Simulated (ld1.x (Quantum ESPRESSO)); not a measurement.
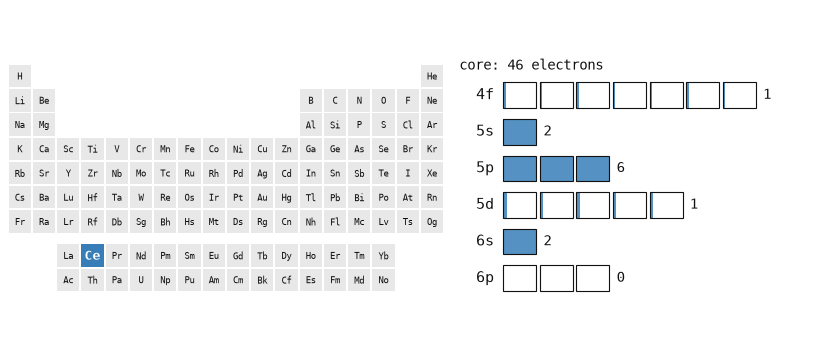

*Left, the place of cerium in the periodic table; right, the valence shells of the reference configuration: a box for each of the 2l + 1 orbitals, shaded by the share of the shell that is filled, with the electron count at the right.*

# Pseudopotential generation, with input and output: Ce

- system: cerium (Ce, Z = 58), core [Kr] 4d10, reference valence 4f1 5s2 5p6 5d1 6s2 6p0, valence charge 12.
- method: TM semilocal potential, PBE, scalar-relativistic, made with ld1.x (Quantum ESPRESSO) 7.5

### Input file
```
 &input
   title='Ce', zed=58., rel=1, dft='PBE', iswitch=3,
   config='[Xe] 4f1 5d1 6s2 6p0',
   nld=4, rlderiv=3.85, eminld=-5.0, emaxld=5.0, deld=0.02
 /
 &inputp
   pseudotype=1, tm=.true., lloc=3,
   nlcc=.true., new_core_ps=.true., rcore=0.55,
   file_pseudopw='Ce.pp', file_wfcaegen='ae.wfc', file_wfcncgen='nc.wfc'
 /
4
5S  1  0   2.00   0.00  1.50  1.50  0.0
5P  2  1   6.00   0.00  0.75  0.75  0.0
5D  3  2   1.00   0.00  3.55  3.55  0.0
4F  4  3   1.00   0.00  1.75  1.75  0.0
 &test
   configts(1)='4f1 5s2 5p6 5d1 6s2 6p0'
 /
```

Hardware: 1 CPU thread, shared host.

Launched with:
```bash
ld1.x < Ce.in > Ce.out
```

### Output
```
     Program LD1 v.7.5
     --------------------------- All-electron run ----------------------------

     Ce
     scalar relativistic calculation

     atomic number is 58.00
     dft =PBE   lsd =0 sic =0 latt =0  beta=0.20 tr2=1.0E-14
     Exchange-correlation= PBE
                           (   1   4   3   4   0   0   0)
     mesh =1255 r(mesh) = 100.94310 a.u. xmin = -7.00 dx = 0.01250
     1 Ry =  13.60569312 eV, c = 137.03599908

     n l     nl                  e(Ry)          e(Ha)          e(eV)
     1 0     1S 1( 2.00)     -2959.8822     -1479.9411    -40271.2494
     2 0     2S 1( 2.00)      -473.9186      -236.9593     -6447.9906
     2 1     2P 1( 6.00)      -424.4245      -212.2122     -5774.5890
     3 0     3S 1( 2.00)      -102.0511       -51.0255     -1388.4756
     3 1     3P 1( 6.00)       -86.3125       -43.1563     -1174.3417
     4 0     4S 1( 2.00)       -20.6496       -10.3248      -280.9523
     4 1     4P 1( 6.00)       -15.5126        -7.7563      -211.0600
     3 2     3D 1(10.00)       -63.9638       -31.9819      -870.2723
     5 0     5S 1( 2.00)        -2.9833        -1.4916       -40.5896
     5 1     5P 1( 6.00)        -1.7070        -0.8535       -23.2249
     4 2     4D 1(10.00)        -8.1205        -4.0602      -110.4850
     4 3     4F 1( 1.00)        -0.3955        -0.1978        -5.3816
     5 2     5D 1( 1.00)        -0.2248        -0.1124        -3.0589
     6 0     6S 1( 2.00)        -0.2752        -0.1376        -3.7445
     6 1     6P 1( 0.00)        -0.0991        -0.0495        -1.3482

     final scf error:  9.3E-15 reached in  34 iterations

     Etot =  -17720.920199 Ry,   -8860.460100 Ha, -241105.402090 eV

     Ekin =   18783.408991 Ry,    9391.704496 Ha,  255561.298541 eV
     Encl =  -42926.196824 Ry,  -21463.098412 Ha, -584040.660919 eV
     Eh   =    6840.264268 Ry,    3420.132134 Ha,   93066.536514 eV
     Exc  =    -418.396635 Ry,    -209.198318 Ha,   -5692.576226 eV

     normalization and overlap integrals

     s(1S/1S) =  1.000000  <r> =   0.0246  <r2> =    0.0008  r(max) =   0.0158
     s(2S/2S) =  1.000000  <r> =   0.1052  <r2> =    0.0131  r(max) =   0.0887
     s(2P/2P) =  1.000000  <r> =   0.0924  <r2> =    0.0104  r(max) =   0.0717
     s(3S/3S) =  1.000000  <r> =   0.2786  <r2> =    0.0887  r(max) =   0.2534
     s(3P/3P) =  1.000000  <r> =   0.2767  <r2> =    0.0887  r(max) =   0.2502
     s(4S/4S) =  1.000000  <r> =   0.6373  <r2> =    0.4581  r(max) =   0.5928
     s(4P/4P) =  1.000000  <r> =   0.6748  <r2> =    0.5175  r(max) =   0.6154
     s(3D/3D) =  1.000000  <r> =   0.2536  <r2> =    0.0758  r(max) =   0.2049
     s(5S/5S) =  1.000000  <r> =   1.5175  <r2> =    2.5863  r(max) =   1.3697
     s(5P/5P) =  1.000000  <r> =   1.7596  <r2> =    3.5093  r(max) =   1.5520
     s(4D/4D) =  1.000000  <r> =   0.7442  <r2> =    0.6422  r(max) =   0.6551
     s(4F/4F) =  1.000000  <r> =   1.1051  <r2> =    1.6272  r(max) =   0.7061
     s(5D/5D) =  1.000000  <r> =   2.9518  <r2> =   10.5529  r(max) =   2.1480
     s(6S/6S) =  1.000000  <r> =   4.3478  <r2> =   21.4049  r(max) =   3.7231
     s(6P/6P) =  1.000000  <r> =   5.9220  <r2> =   40.2248  r(max) =   4.9016

     ------------------------ End of All-electron run ------------------------

     --------------------- Generating NC pseudopotential ---------------------

      Generating local pot.: lloc=3, matching radius rcloc =   1.7500

      Computing core charge for nlcc:

       r > 0.56 : true rho core
      Core charge pseudized with two Bessel functions
      Integrated core pseudo-charge :  23.02

      Wfc   5S  rcut= 1.514  Using Troullier-Martins method

      Wfc   5P  rcut= 0.752  Using Troullier-Martins method

      Wfc   5D  rcut= 3.542  Using Troullier-Martins method

       Warning: n=2, l=1 expected 0 nodes, found 1
       Setting wfc to zero for this iteration
       (This warning will only be printed once per wavefunction)

     ------------------- End of pseudopotential generation -------------------

     --------------------------- All-electron run ----------------------------

     Ce
     scalar relativistic calculation

     atomic number is 58.00
     dft =PBE   lsd =0 sic =0 latt =0  beta=0.20 tr2=1.0E-14
     Exchange-correlation= PBE
                           (   1   4   3   4   0   0   0)
     mesh =1255 r(mesh) = 100.94310 a.u. xmin = -7.00 dx = 0.01250
     1 Ry =  13.60569312 eV, c = 137.03599908

     n l     nl                  e(Ry)          e(Ha)          e(eV)
     1 0     1S 1( 2.00)     -2959.8822     -1479.9411    -40271.2494
     2 0     2S 1( 2.00)      -473.9186      -236.9593     -6447.9906
     2 1     2P 1( 6.00)      -424.4245      -212.2122     -5774.5890
     3 0     3S 1( 2.00)      -102.0511       -51.0255     -1388.4756
     3 1     3P 1( 6.00)       -86.3125       -43.1563     -1174.3417
     4 0     4S 1( 2.00)       -20.6496       -10.3248      -280.9523
     4 1     4P 1( 6.00)       -15.5126        -7.7563      -211.0600
     3 2     3D 1(10.00)       -63.9638       -31.9819      -870.2723
     5 0     5S 1( 2.00)        -2.9833        -1.4916       -40.5896
     5 1     5P 1( 6.00)        -1.7070        -0.8535       -23.2249
     4 2     4D 1(10.00)        -8.1205        -4.0602      -110.4850
     4 3     4F 1( 1.00)        -0.3955        -0.1978        -5.3816
     5 2     5D 1( 1.00)        -0.2248        -0.1124        -3.0589
     6 0     6S 1( 2.00)        -0.2752        -0.1376        -3.7445
     6 1     6P 1( 0.00)        -0.0991        -0.0495        -1.3482

     final scf error:  9.3E-15 reached in  34 iterations

     Etot =  -17720.920199 Ry,   -8860.460100 Ha, -241105.402090 eV

     Ekin =   18783.408991 Ry,    9391.704496 Ha,  255561.298541 eV
     Encl =  -42926.196824 Ry,  -21463.098412 Ha, -584040.660919 eV
     Eh   =    6840.264268 Ry,    3420.132134 Ha,   93066.536514 eV
     Exc  =    -418.396635 Ry,    -209.198318 Ha,   -5692.576226 eV

     normalization and overlap integrals

     s(1S/1S) =  1.000000  <r> =   0.0246  <r2> =    0.0008  r(max) =   0.0158
     s(2S/2S) =  1.000000  <r> =   0.1052  <r2> =    0.0131  r(max) =   0.0887
     s(2P/2P) =  1.000000  <r> =   0.0924  <r2> =    0.0104  r(max) =   0.0717
     s(3S/3S) =  1.000000  <r> =   0.2786  <r2> =    0.0887  r(max) =   0.2534
     s(3P/3P) =  1.000000  <r> =   0.2767  <r2> =    0.0887  r(max) =   0.2502
     s(4S/4S) =  1.000000  <r> =   0.6373  <r2> =    0.4581  r(max) =   0.5928
     s(4P/4P) =  1.000000  <r> =   0.6748  <r2> =    0.5175  r(max) =   0.6154
     s(3D/3D) =  1.000000  <r> =   0.2536  <r2> =    0.0758  r(max) =   0.2049
     s(5S/5S) =  1.000000  <r> =   1.5175  <r2> =    2.5863  r(max) =   1.3697
     s(5P/5P) =  1.000000  <r> =   1.7596  <r2> =    3.5093  r(max) =   1.5520
     s(4D/4D) =  1.000000  <r> =   0.7442  <r2> =    0.6422  r(max) =   0.6551
     s(4F/4F) =  1.000000  <r> =   1.1051  <r2> =    1.6272  r(max) =   0.7061
     s(5D/5D) =  1.000000  <r> =   2.9518  <r2> =   10.5529  r(max) =   2.1480
     s(6S/6S) =  1.000000  <r> =   4.3478  <r2> =   21.4049  r(max) =   3.7231
     s(6P/6P) =  1.000000  <r> =   5.9220  <r2> =   40.2248  r(max) =   4.9016

     ------------------------ End of All-electron run ------------------------

     Computing logarithmic derivative in   3.84136

       Warning: n=2, l=0 expected 1 nodes, found 0
       Setting wfc to zero for this iteration
       (This warning will only be printed once per wavefunction)

       Warning: n=4, l=3 expected 0 nodes, found 1
       Setting wfc to zero for this iteration
       (This warning will only be printed once per wavefunction)

       Warning: n=1, l=0 expected 0 nodes, found 1
       Setting wfc to zero for this iteration
       (This warning will only be printed once per wavefunction)

       Warning: n=3, l=2 expected 0 nodes, found 1
       Setting wfc to zero for this iteration
       (This warning will only be printed once per wavefunction)

     Message from routine run_pseudo:
     Warning: convergence not achieved

       Warning: n=3, l=1 expected 1 nodes, found 3
       Setting wfc to zero for this iteration
       (This warning will only be printed once per wavefunction)

     Computing logarithmic derivative in   3.84136
     Computing the partial wave expansion
     R is outside the sphere for l=    0 j= 0.00
     R is outside the sphere for l=    1 j= 0.00
     R is outside the sphere for l=    2 j= 0.00
       no projector for channel:   3

     ---------------------- Testing the pseudopotential ----------------------

     Ce
     scalar relativistic calculation

     atomic number is 58.00   valence charge is 12.00
     dft =PBE   lsd =0 sic =0 latt =0  beta=0.20 tr2=1.0E-14
     mesh =1255 r(mesh) = 100.94310 xmin = -7.00 dx = 0.01250

     n l     nl             e AE (Ry)        e PS (Ry)    De AE-PS (Ry)
     4 3     4F   1( 1.00)       -0.39554       -0.05479       -0.34075  !
     1 0     5S   1( 2.00)       -2.98328       -0.26850       -2.71479  !
     2 1     5P   1( 6.00)       -1.70700       -1.70700        0.00000
     3 2     5D   1( 1.00)       -0.22482       -0.00000       -0.22482  !
     2 0     6S   1( 2.00)       -0.27522       -0.07626       -0.19895  !
     3 1     6P   1( 0.00)       -0.09909       -0.09909        0.00000

     eps = 1.4E-02  iter =201

     Etot =  -17720.920199 Ry,   -8860.460100 Ha, -241105.402090 eV
     Etotps =   -70.237848 Ry,     -35.118924 Ha,    -955.634604 eV

     Ekin =      -2.051529 Ry,      -1.025764 Ha,     -27.912468 eV
     Encl =      -9.547132 Ry,      -4.773566 Ha,    -129.895344 eV
     Ehrt =       0.837142 Ry,       0.418571 Ha,      11.389893 eV
     Ecxc =     -59.476329 Ry,     -29.738165 Ha,    -809.216686 eV
     (Ecc =     -58.489038 Ry,     -29.244519 Ha,    -795.783908 eV)

     ---------------------- End of pseudopotential test ----------------------
```

### Outcome

| quantity | value |
| --- | --- |
| outcome | not converged |
| wall time | 1.9 s |

### Diagnosis

The pseudo-atom did not reach self-consistency. The 5p radius (0.750 bohr) lies inside the outermost all-electron node (0.806 bohr).
